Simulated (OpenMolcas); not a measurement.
# Geometry relaxation of BF (part 1 of 3)

BF (13768-60-0), computed with CASSCF/ANO-RCC-VDZP, DKH2 (OpenMolcas 26.06).

The geometry comes from this level: PBE0-D4/def2-TZVP.

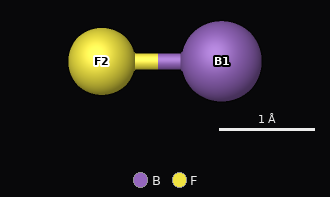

The input geometry (ball-and-stick view, seen on its broad side; atoms are numbered from 1 in the order of the input). Bond lengths as drawn: B–F 1.26 Å.

**Input file**
```
* BF CASSCF
&GATEWAY
Coord
input.xyz
Basis
ANO-RCC-VDZP
Group
NoSym
>>> COPY $CurrDir/step2.RasOrb $Project.RasOrb
>>> EXPORT MOLCAS_MAXITER=40
>>> Do While
&SEWARD
&RASSCF
FileOrb
$Project.RasOrb
Spin
1
Nactel
10 0 0
Inactive
2
Ras2
8
OrbListing
Nothing
&SLAPAF
>>> EndDo
```

**File input.xyz**
```
2

B      0.000000     0.000000    -0.009350
F      0.000000     0.000000     1.253740
```

Run on 1 thread of Intel Xeon @ 2.50GHz (Skylake/Cascade Lake), 176 GiB of memory available, shared host.

Launched with:
```bash
export MOLCAS_MEM=1860
pymolcas step7.inp > step7.log
```

**The program's output**
```
--- Start Module: gateway ---

                                              &GATEWAY

                       available to each process: 1.9 GB of memory, 1 thread

++    Symmetry information:
      ---------------------

                    Character Table for C1

                             E
                    a        1  x, y, xy, Rz, z, xz, Ry, yz, Rx, I
--

++    Basis set information:
      ----------------------

      Basis set label: B.ANO-RCC...3S2P1D.

      Electronic valence basis set:
      ------------------
      Associated Effective Charge   5.000000 au
      Associated Actual Charge      5.000000 au
      Nuclear Model: Point charge

      Shell  nPrim  nBasis  Cartesian Spherical Contaminant
         s      14       3        X
         p       9       2        X
         d       5       1                 X

      Basis set label: F.ANO-RCC...3S2P1D.

      Electronic valence basis set:
      ------------------
      Associated Effective Charge   9.000000 au
      Associated Actual Charge      9.000000 au
      Nuclear Model: Point charge

      Shell  nPrim  nBasis  Cartesian Spherical Contaminant
         s      14       3        X
         p       9       2        X
         d       4       1                 X
--

++    Molecular structure info:
      -------------------------

                    ************************************************
                    **** Cartesian Coordinates / bohr, angstrom ****
                    ************************************************

     Center  Label                x              y              z                     x              y              z
        1      B1               0.000000       0.000000      -0.017669              0.000000       0.000000      -0.009350
        2      F2               0.000000       0.000000       2.369225              0.000000       0.000000       1.253740
--

            Nuclear Potential Energy             18.85295147 au

--- Stop Module: gateway /rc=_RC_ALL_IS_WELL_ ---

>>> COPY step2.RasOrb step7.RasOrb

>>> EXPORT MOLCAS_MAXITER = 40

--- Start Module: seward ---

                                              &SEWARD

                       available to each process: 1.9 GB of memory, 1 thread

               SEWARD will generate:
                  Multipole Moment integrals up to order  2
                  Kinetic Energy integrals
                  Nuclear Attraction integrals (point charge)
                  One-Electron Hamiltonian integrals
                  Velocity integrals
                  Relativistic Douglas-Kroll-Hess integrals:
                    - Parametrization         : EXP
                    - DKH order of Hamiltonian: 2
                    - DKH order of Properties : 0
                         - multipole moment operators
                         - electric potential operators
                         - contact operators
                  Orbital angular momentum around (  0.0000   0.0000   1.4935 )
                  Velocity quadrupole around (  0.0000   0.0000   1.4935 )
                  Atomic mean-field integrals
                  Two-Electron Repulsion integrals

                   Integrals are discarded if absolute value <: 1.00E-14
                   Integral cutoff threshold is set to       <: 1.00E-16

            Nuclear Potential Energy             18.85295147 au

      Basis set specifications :
      Symmetry species         a
      Basis functions           28

--- Stop Module: seward /rc=_RC_ALL_IS_WELL_ ---
--- Module seward spent 1 second ---

--- Start Module: rasscf ---

                                              &RASSCF

                       available to each process: 1.9 GB of memory, 1 thread

      Header of the ONEINT file:
      --------------------------

      OrdInt status: non-squared

      Cartesian coordinates in angstrom:
      -----------------------------------------------------
      No.  Label        X            Y            Z
      -----------------------------------------------------
       1   B1         0.00000000   0.00000000  -0.00935000
       2   F2         0.00000000   0.00000000   1.25374000
      -----------------------------------------------------
      Nuclear repulsion energy =   18.85295147

++    Wave function specifications:
      -----------------------------

      Number of closed shell electrons           4
      Number of electrons in active shells      10
      Max number of holes in RAS1 space          0
      Max nr of electrons in RAS3 space          0
      Number of inactive orbitals                2
      Number of active orbitals                  8
      Number of secondary orbitals              18
      Spin quantum number                      0.0
      State symmetry                             1
--

++    Orbital specifications:
      -----------------------

      Symmetry species                           1
                                                 a
      Frozen orbitals                            0
      Inactive orbitals                          2
      Active orbitals                            8
      RAS1 orbitals                              0
      RAS2 orbitals                              8
      RAS3 orbitals                              0
      Secondary orbitals                        18
      Deleted orbitals                           0
      Number of basis functions                 28
--

++    CI expansion specifications:
      ----------------------------

      Number of CSFs                          1176
      Number of spin combinations             1596
      Number of determinants                  3136
      Number of root(s) required                 1
      Root chosen for geometry opt.              1
      CI root used                               1

      highest root included in the CI            1
      max. size of the explicit Hamiltonian    200
--

++    Optimization specifications:
      ----------------------------

      RASSCF algorithm: Conventional
      Maximum number of macro iterations       200
      Maximum number of SX iterations          100
      Threshold for RASSCF energy            1.000E-08
      Threshold for max MO rotation          1.000E-01
      Threshold for max BLB element          1.000E-04
      Level shift parameter                  5.000E-01
      Make Quasi-Newton update
--

      The MO-coefficients are taken from the file:
      step7.RasOrb
      Title: RASSCF average (pseudo-natural) orbitals

      Total molecular charge    0.00

      ************************************************************************************************************************
      *                                            Wave function control section                                             *
      ************************************************************************************************************************

                                         RASSCF iterations: Energy and convergence statistics
                                         ----------------------------------------------------

          iter iter root      energy       change     param      element    value   shift minimum  type update hh:mm:ss
 Nr of preliminary CI iterations:   5
        1   1   17    1  -124.30607542    0.00E+00  -1.41E-01*   5  18 1 -4.84E-02*  0.00   0.00    SX    NO    0:00:00
        2   4   12    1  -124.31978595   -1.37E-02* -9.77E-02    8  18 1  9.98E-03*  0.00   0.00    SX    NO    0:00:00
        3   4   11    1  -124.32405014   -4.26E-03*  1.04E-01*   8  18 1  9.67E-03*  0.00   0.00    SX    NO    0:00:00
        4   4   10    1  -124.32841484   -4.36E-03* -1.11E-01*   9  19 1  9.55E-03*  0.00   0.00    SX    NO    0:00:00
        5   4   10    1  -124.33294153   -4.53E-03* -2.31E-01*   9  19 1  8.14E-03*  0.00   2.50    QN   YES    0:00:00
        6   5   11    1  -124.33826804   -5.33E-03* -3.82E-02    6  19 1 -1.20E-02*  0.00   1.10    QN   YES    0:00:00
        7   3   11    1  -124.33860607   -3.38E-04*  6.52E-03    6  19 1 -6.08E-03*  0.00   1.44    QN   YES    0:00:00
        8   4   10    1  -124.33869091   -8.48E-05* -2.53E-03    6  20 1 -9.15E-04*  0.00   1.07    QN   YES    0:00:00
        9   3    9    1  -124.33869439   -3.48E-06* -8.65E-04    1  23 1  4.38E-04*  0.00   1.29    QN   YES    0:00:00
       10   3    8    1  -124.33869493   -5.38E-07* -3.49E-04    1  23 1 -7.41E-05   0.00   1.23    QN   YES    0:00:00
       11   3    7    1  -124.33869500   -7.32E-08*  2.43E-04    1  10 1  3.67E-05   0.00   1.35    QN   YES    0:00:00
       12   3    6    1  -124.33869501   -1.37E-08*  1.24E-04    1  10 1  1.07E-05   0.00   1.28    QN   YES    0:00:00
       13   3    5    1  -124.33869502   -2.60E-09  -7.67E-05    7  12 1  4.77E-06   0.00   1.48    QN   YES    0:00:00
      Convergence after 13 iterations
       14   2    5    1  -124.33869502   -7.30E-10  -7.67E-05    7  11 1  4.06E-06   0.00   1.48    QN   YES    0:00:00

      ************************************************************************************************************************
                                                      Wave function printout:
                       occupation of active orbitals, and spin coupling of open shells (u,d: Spin up or down)
      ************************************************************************************************************************

      Note: transformation to natural orbitals
      has been made, which may change the order of the CSFs.

      printout of CI-coefficients larger than  0.05 for root  1
      energy=    -124.338695
      conf/sym  11111111     Coeff  Weight
             1  22222000  -0.98255 0.96539
            94  22202020   0.06647 0.00442
           112  22ud2ud0  -0.05991 0.00359
           139  2u2d20ud   0.05231 0.00274
           171  22022200   0.06647 0.00442
           197  2ud22u0d  -0.05231 0.00274
           245  20222002   0.05688 0.00324
           291  22uu2dd0   0.06627 0.00439
           312  2u2u20dd   0.05530 0.00306
           339  2uu22d0d  -0.05530 0.00306

      Natural orbitals and occupation numbers for root  1
      sym 1:   1.999300   1.980654   1.975564   1.975564   1.998014   0.025355   0.025355   0.020194

      ************************************************************************************************************************
      *                                                    Final results                                                     *
      ************************************************************************************************************************

++    Final optimization conditions:
      ------------------------------

      Average CI energy                            -124.33869502
      RASSCF energy for state  1                   -124.33869502
      Super-CI energy                                -0.00000000
      RASSCF energy change                            0.00000000
      Max change in MO coefficients               1.238E-04
      Max non-diagonal density matrix element    -7.666E-05
      Maximum BLB matrix element                  4.056E-06
      (orbital pair   7,  11 in symmetry   1)
      Norm of electronic gradient            1.033E-05
--

      Final state energy(ies):
      ------------------------

::    RASSCF root number  1 Total energy:   -124.33869502
      Von Neumann Entropy (Root   1) =  0.27758

      Mulliken population analysis for root number:  1
      -----------------------------------------------

++    Molecular charges:
      ------------------

      Mulliken charges per centre
      ---------------------------

                B1      F2
      Total    4.8532  9.1468

      N-E      0.1468 -0.1468

      Total electronic charge=   14.000000

      Total            charge=   -0.000000
--

      Expectation values of various properties for root number:  1
      -----------------------------------------------------------

++    Molecular properties:
      ---------------------

      Charge (e):
                      =   -0.0000
      Dipole Moment (debye):
      Origin of the operator (angstrom)=    0.0000    0.0000    0.7903
                   X= -2.3813E-13               Y=  1.3245E-13               Z=  1.0852E+00           Total=  1.0852E+00
      Quadrupole Moment (debye*angstrom):
      Origin of the operator (angstrom)=    0.0000    0.0000    0.7903
                  XX= -1.0676E+01              XY= -4.2355E-09              XZ=  2.6799E-13              YY= -1.0676E+01
                  YZ= -1.4781E-13              ZZ= -1.4404E+01
      In traceless form (debye*angstrom)
                  XX=  1.8641E+00              XY= -6.3533E-09              XZ=  4.0199E-13              YY=  1.8641E+00
                  YZ= -2.2171E-13              ZZ= -3.7283E+00
--

      LoProp population analysis for root number:  1
      -----------------------------------------------

++    LoProp analysis:
      ----------------

++    Static properties:
      ------------------

      LoProp Charges per center

                   B1       F2
      Nuclear      5.0000   9.0000
      Electronic  -4.8510  -9.1490

      Total        0.1490  -0.1490
--

      Natural Bond Order analysis for root number:  1
```

Cost: the OpenMolcas run behind this (2 atoms in its input) took 26 s (wall time) on one thread of Intel Xeon Platinum 8259CL (Skylake/Cascade Lake). The machine was shared with other jobs, which can slow a run.
